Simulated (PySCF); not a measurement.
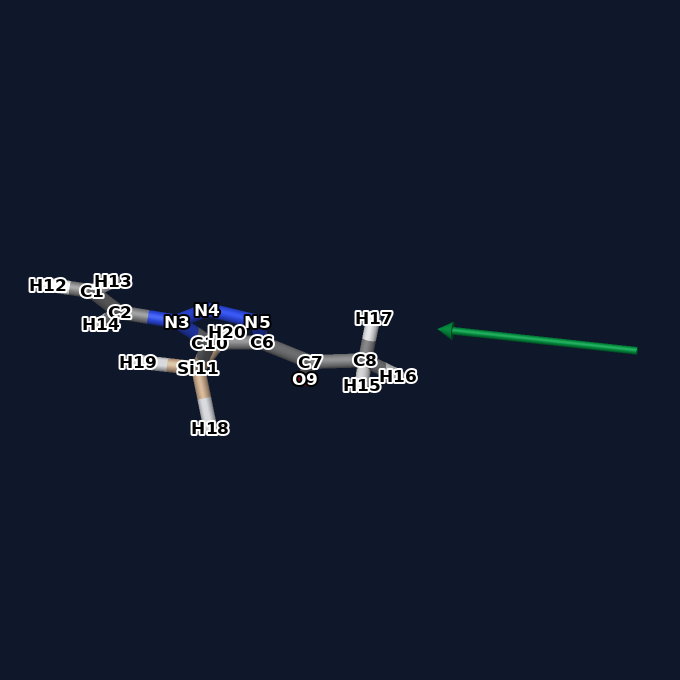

The arrow beside the molecule shows the direction of the dipole moment, from the negative to the positive end (its length means nothing). Computed geometry: GFN2-xTB optimisation. No frequency run is at hand to confirm it as a minimum. Method: PBE0/pcSseg-1, gas phase (PySCF 2.14.0).

### How large is the dipole moment?

1.58 D; it points from the side of H16 to the side of H12 (the outermost atoms at the two ends).

The geometry is semi-empirical. Around Si such bond lengths and angles can be off by a tenth of an ångström or more and by several degrees, and values that hang on the shape move with them.

Timing: the PBE0/pcSseg-1 NMR shielding run behind this (20 atoms in its input) took 52 s on one thread (processor not recorded).
